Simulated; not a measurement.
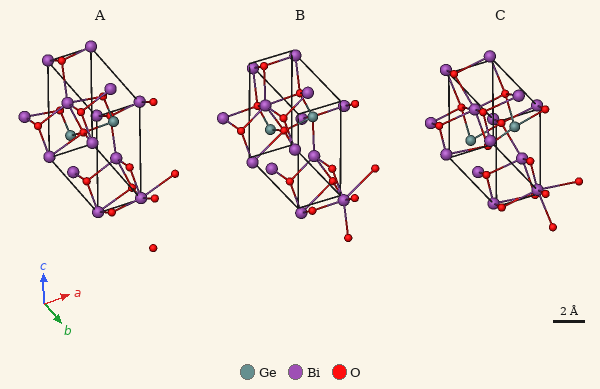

3 geometries from one relaxation of solid GeBi$_{2}$O$_{4}$ (built on the CaY2Te4-10 type type), in shuffled order. Style: ball-and-stick. Shown: the cell of the calculation, reduced to other axes, from a free direction. Lengths and directions refer to the drawn axes.

Case: shaken.

Computed with an electronic-structure code, DFT, PBEsol, plane waves, PAW. (plane-wave cutoff 420 eV; k-point mesh 4 × 6 × 4; occupations fermi dirac; smearing width 0.05 eV; no spin polarisation; cell and atoms relaxed; force threshold 0.01 eV/Å; at most 120 steps)

Q: Put them in the order of the run, from the start to the converged end.

A: C, A, B. They are steps 0, 5, 30, at +562 meV per atom, +94.4 meV per atom relative to the last. The largest move relative to the cell is that of an O atom, 1.03 Å along [−1 −1 3]. By element the largest moves are O 1.03 Å, Bi 0.78 Å, Ge 0.46 Å. The drawn cell changes as follows: a 3.610 → 3.429 Å (−5.0 %), b 5.492 → 5.539 Å (+0.9 %), c 5.969 → 6.668 Å (+11.7 %), α 107.0° → 107.9°, β 90.3° → 90.0°, γ 92.3° → 90.0°; the volume changes by +6.7 %. Near-neighbour distances that change, for instance: Ge–O 2.323 → 3.123 Å, Ge–O 2.643 → 2.061 Å, Bi–O 2.448 → 2.991 Å, Bi–O 2.614 → 2.146 Å. New near contacts form, among them: Ge–O (2.64 → 2.06 Å). Among the angles between lasting bonds that change: Ge–O–Bi 173.1° → 141.4°, O–Bi–O 96.2° → 69.9°, Bi–O–Bi 89.9° → 116.3°. The space group (tolerance 0.01 Å) goes from P1 (No. 1) to Pm (No. 6). After 25 accepted moves (30 points after the start) the energy has fallen by 562 meV per atom. Largest force component: 5.7 eV/Å at the start, 0.0043 eV/Å at the end. The pressure goes from 1.45 to 0.01 GPa. The line search rejected the trial step at point 6 of the run, counted from 0. At 4 points the geometry stayed and the basis and grid were re-selected for the new cell (energy shift of 8.0 meV per atom at most each time). The run took 4.5 min on 4 threads of Arm Neoverse V1 (shared host), peak memory 0.56 GiB.
